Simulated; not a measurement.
# 54Al₂O₃–46SiO₂ (mol %) glass: how the network is joined

A 54Al₂O₃–46SiO₂ (mol %) glass at 2.69 g/cm³. 114 atoms were held at 5000 K as a melt, then quenched to 300 K at 50 K/ps, with the pair potential of Pedone and co-workers (2006). After that cell and atoms were relaxed with PBE.

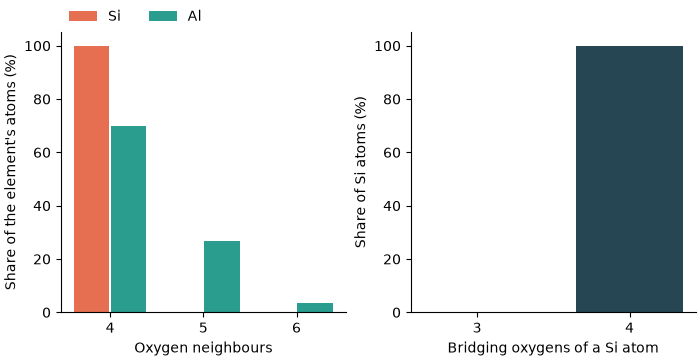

All 13 Si atoms have four oxygen neighbours. Of the 30 Al atoms 21 have four oxygen neighbours, 8 have five and 1 has six. An oxygen bridges where it is bound to two or more Si or Al atoms: all 71 oxygens do. On average a Si atom has 4.00 bridging oxygens. Of the 135 pairs of neighbouring units (each a Si or Al atom with its oxygens), 117 share a corner, 17 an edge and 1 a face.

Unless a measurement is named, the values are calculated.

Measured cost: 2.9 min on 4 threads of Arm Neoverse V2, shared host (cell relaxation, PBE, Al30Si13O71, 114 atoms, k-mesh 1×1×1, cutoff 420 eV).
